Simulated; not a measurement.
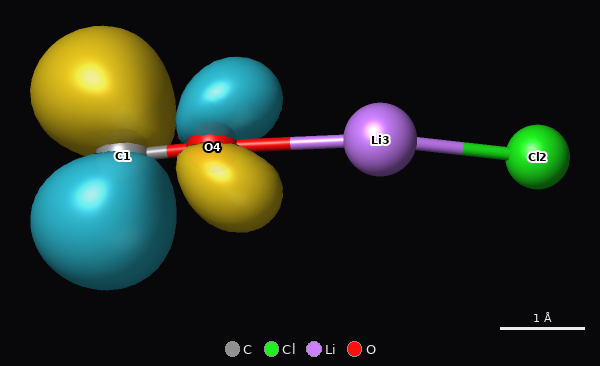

*CClLiO. The LUMO at ±0.15 Å⁻³ᐟ² (yellow and cyan are the two phases), seen from one side.*

Geometry: PBE0-D3(BJ)/def2-SVP.

Method: isolated molecule in a Gaussian basis; Kohn-Sham density functional theory, functional PBE0.

Q: What is the character of this orbital?

A: Its weight (Hirshfeld) is mainly on C1 (about 70 %) and O4 (about 30 %); it changes sign across the molecular plane (π type); π-antibonding (a node) across C1–O4. Its energy is −2.55 eV.

The run behind this (4 atoms in its input) took 12 s (wall time) on one thread of AMD EPYC (Zen 3). The host was shared, and the program was a development build.
